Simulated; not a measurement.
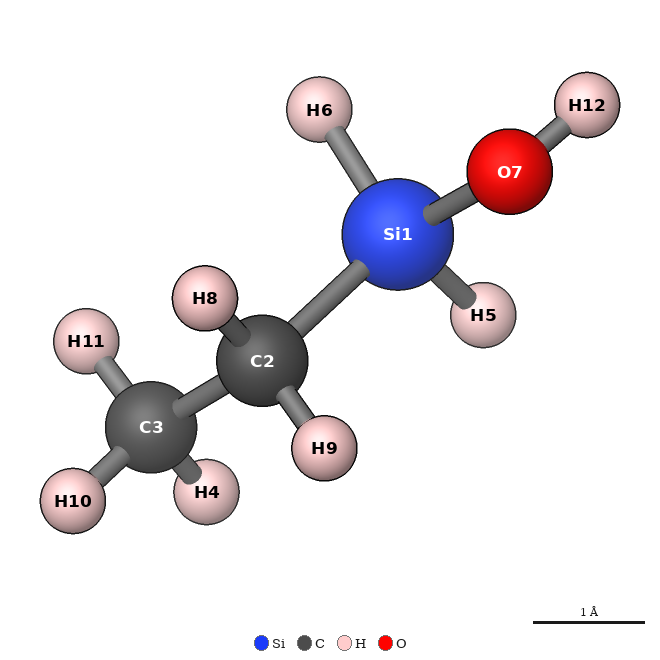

Orthographic view with a scale bar. The computed structure is the end point of a PBE0-D4/def2-TZVP optimisation.

Give an XYZ file in the frame of the picture: x to the right, y up, z towards the viewer, origin at the mean of the atomic positions.

```xyz
12
C2H8OSi
Si   0.88   0.75  -0.22
C   -0.34  -0.39   0.59
C   -1.35  -0.99  -0.39
H   -0.85  -1.58  -1.17
H    1.65   0.02  -1.28
H    0.17   1.87  -0.90
O    1.89   1.31   0.95
H   -0.86   0.17   1.38
H    0.22  -1.18   1.11
H   -2.05  -1.66   0.12
H   -1.93  -0.22  -0.89
H    2.59   1.91   0.69
```

A run of the PBE0-D4/def2-TZVP calculation behind this (12 atoms in its input) took 67 s (wall time) on 4 threads of Arm Neoverse V1. The host was shared with other jobs. The program was a development build.
